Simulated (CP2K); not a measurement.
**ICl (iodine monochloride): PM6**

What is the vertical ionisation energy of ICl (iodine monochloride) at PM6? 

The results are computed with CP2K 2026.2.

10 further runs of the same task are left out: 7 that didn't finish, 3 set aside as unsound or not needed.

**1. The system as given**

ICl has 2 atoms, charge 0, and is taken as a singlet. SMILES: `ClI`. The shape is that of a PBE0-D4/def2-TZVP optimisation.

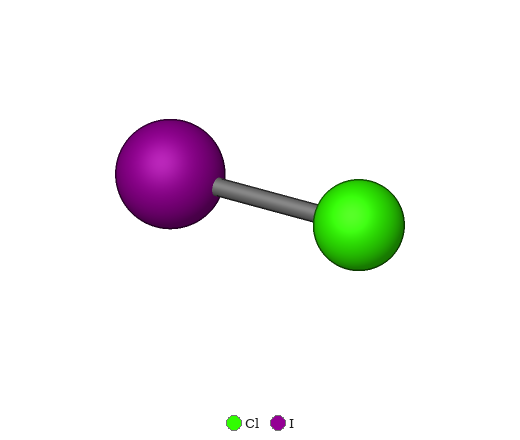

The structure, seen from a chosen angle (chlorine green, iodine purple).

**2. The energy at PM6**

File mol.inp:

```
&FORCE_EVAL
  METHOD QUICKSTEP
  &DFT
    &QS
      METHOD PM6
      EPS_DEFAULT 1.0E-10
      &SE
        &COULOMB
          CUTOFF [angstrom] 50
          RC_RANGE [angstrom] 0
        &END
        &EXCHANGE
          CUTOFF [angstrom] 50
          RC_RANGE [angstrom] 0
        &END
      &END
    &END
    ! no periodic images
    &POISSON
      PERIODIC NONE
      POISSON_SOLVER ANALYTIC
    &END
    ! self-consistent field
    &SCF
      SCF_GUESS ATOMIC
      EPS_SCF 1.0E-07
      MAX_SCF 100
      &DIAGONALIZATION
        ALGORITHM STANDARD
      &END
      &MIXING
        METHOD DIRECT_P_MIXING
        ALPHA 0.4
      &END
    &END
    ! extra output
    &PRINT
      &MOMENTS
        PERIODIC F
        REFERENCE COM
        MAX_MOMENT 1
      &END
      &MO ON
        ENERGIES T
        OCCUPATION_NUMBERS T
        NDIGITS 6
        &EACH
          QS_SCF 0
        &END
        ADD_LAST NUMERIC
      &END
      &HIRSHFELD OFF
      &END
    &END
  &END
  &SUBSYS
    &CELL
      ABC 10 10 12.3
      PERIODIC NONE
    &END
    &COORD
      Cl     5.000000     5.000000     4.994160
      I      5.000000     5.000000     7.305840
    &END
  &END
&END

&GLOBAL
  PROJECT mol
  RUN_TYPE ENERGY
  PRINT_LEVEL MEDIUM
&END
```

The run is started by

```sh
$ OMP_NUM_THREADS=1 cp2k.psmp -i mol.inp > mol.out 2>&1
```

Output:

```text
CP2K| version string:                                       CP2K version 2026.2
[...]
 GLOBAL| Method name                                                        CP2K
[...]
 GLOBAL| Run type                                                         ENERGY
[...]
                             - Atoms:                                          2
[...]
                             - Spherical basis functions:                     18
[...]
 Number of electrons:                                                         14
[...]
     1 P_Mix/Diag. 0.40E+00    0.0     0.99000093       -17.8599114737 -1.79E+01
[...]
    13 DIIS/Diag.  0.35E-07    0.0     0.00000002       -18.4945769825 -7.11E-14
  *** SCF run converged in    13 steps ***
  Core-core repulsion energy [eV]:                            252.32963852426508
  Core Hamiltonian energy [eV]:                              -805.09904657972231
  Two-electron integral energy [eV]:                           99.01274903783035
  Electronic energy [eV]:                                    -755.59267206080722
  Total energy [eV]:                                         -503.26303353654197
  Atomic reference energy [eV]:                               503.40175804250532
  Heat of formation [kcal/mol]:                                 3.19906335868505
[...]
 SE_DIPOLE| Moment [Debye]         -0.00000000      -0.00000000      -1.16905737
 SE_DIPOLE| Derivative [a.u.]       0.00000000       0.00000000       0.00000000
 ENERGY| Total FORCE_EVAL ( QS ) energy [hartree]            -18.494576982540565
[...]
```

Wall time 0.2 s (1 thread of Arm Neoverse V2, shared host).

**3. The doublet cation at the same level**

File mol.inp:

```
&GLOBAL
 PROJECT mol
 RUN_TYPE ENERGY
 PRINT_LEVEL MEDIUM
&END GLOBAL
&FORCE_EVAL
 METHOD QS
 &DFT
  CHARGE 1
  MULTIPLICITY 2
  UNRESTRICTED_KOHN_SHAM T
  &QS
   METHOD PM6
   EPS_DEFAULT 1.0E-10
   &SE
    &COULOMB
     CUTOFF [angstrom] 50
     RC_RANGE [angstrom] 0
    &END COULOMB
    &EXCHANGE
     CUTOFF [angstrom] 50
     RC_RANGE [angstrom] 0
    &END EXCHANGE
   &END SE
  &END QS
  &POISSON
   PERIODIC NONE
   POISSON_SOLVER ANALYTIC
  &END POISSON
  &SCF
   SCF_GUESS ATOMIC
   EPS_SCF 1.0E-07
   MAX_SCF 100
   &DIAGONALIZATION
    ALGORITHM STANDARD
   &END DIAGONALIZATION
   &MIXING
    METHOD DIRECT_P_MIXING
    ALPHA 0.4
   &END MIXING
  &END SCF
  &PRINT
   &MOMENTS
    PERIODIC F
    REFERENCE COM
    MAX_MOMENT 1
   &END MOMENTS
   &MO ON
    ENERGIES T
    OCCUPATION_NUMBERS T
    NDIGITS 6
    &EACH
     QS_SCF 0
    &END EACH
    ADD_LAST NUMERIC
   &END MO
   &HIRSHFELD OFF
   &END HIRSHFELD
  &END PRINT
 &END DFT
 &SUBSYS
  &CELL
   ABC 10 10 12.3
   PERIODIC NONE
  &END CELL
  &COORD
   Cl     5.000000     5.000000     4.994160
   I      5.000000     5.000000     7.305840
  &END COORD
 &END SUBSYS
&END FORCE_EVAL
```

The run is started by

```sh
$ OMP_NUM_THREADS=1 cp2k.psmp -i mol.inp -o mol.out
```

Output:

```text
CP2K| version string:                                       CP2K version 2026.2
[...]
 GLOBAL| Method name                                                        CP2K
[...]
 GLOBAL| Run type                                                         ENERGY
[...]
                             - Atoms:                                          2
[...]
                             - Spherical basis functions:                     18
[...]
 Number of electrons:                                                          7
[...]
     1 P_Mix/Diag. 0.40E+00    0.0     0.49500533       -19.4439558694 -1.94E+01
[...]
    36 DIIS/Diag.  0.10E-06    0.0     0.00000009       -18.1265734148 -3.91E-14
  *** SCF run converged in    36 steps ***
  Core-core repulsion energy [eV]:                            252.32963852426508
  Core Hamiltonian energy [eV]:                              -750.15757272013241
  Two-electron integral energy [eV]:                            9.15757400328240
  Electronic energy [eV]:                                    -745.57878571849119
  Total energy [eV]:                                         -493.24914719422611
  Atomic reference energy [eV]:                               503.40175804250532
  Heat of formation [kcal/mol]:                               234.12478663506153
[...]
 SE_DIPOLE| Moment [Debye]          0.00000000       0.00000000       0.30717998
 SE_DIPOLE| Derivative [a.u.]       0.00000000       0.00000000       0.00000000
 ENERGY| Total FORCE_EVAL ( QS ) energy [hartree]            -18.126573414802017
[...]
```

Run time: 0.24 s. Hardware: 1 thread of Arm Neoverse V2, shared host.

**4. Results**

Level: PM6.

| quantity | value |
| --- | --- |
| singlet ICl: total energy | -18.49458 Eh |
| singlet ICl: dipole moment | 1.17 D |
| singlet ICl: HOMO energy | -10.21 eV |
| singlet ICl: heat of formation | 3.2 kcal/mol |
| doublet cation: total energy | -18.12657 Eh |
| doublet cation: HOMO energy (highest over α and β) | -16.09 eV |
| doublet cation: heat of formation | 234.1 kcal/mol |
| vertical ionisation energy (to the doublet cation) | 10.014 eV |

**Reading.** Removing an electron at fixed nuclei costs 10.01 eV (231 kcal/mol).
